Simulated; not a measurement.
# Relaxation around a Mg interstitial in SiC

A Mg interstitial in SiC, a crystal with space group F4̄3m: neutral, in a supercell of 55 atoms whose total spin moment was set to 2 μB. The atoms were relaxed with r²SCAN.

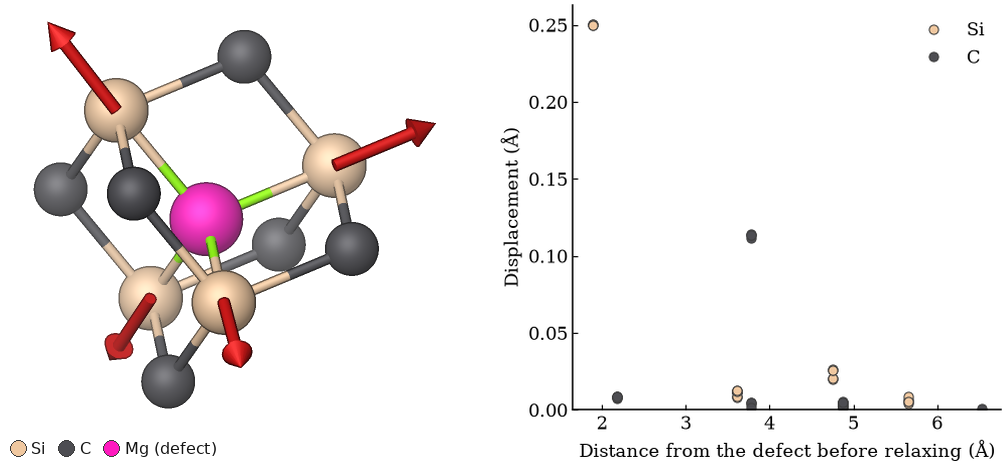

Left: the surroundings of the defect before relaxing, with arrows 6 times as long as the displacements. Right: how far each other atom moves.

The nearest neighbours of the Mg atom are four Si. Their distance from it grows from 1.89 to 2.14 Å on average. Six C from farther out come as near as that, 2.17 Å away. The largest displacement of another atom is 0.25 Å; beyond 4.6 Å, half the shortest distance between a defect and its periodic image, no atom moves by more than 0.03 Å.

Run time: 9 min on 4 threads of Arm Neoverse V1, shared host (relaxation of atoms, r2SCAN, spin-polarised, MgSi27C27, 55 atoms, k-mesh 2×2×2, cutoff 500 eV).
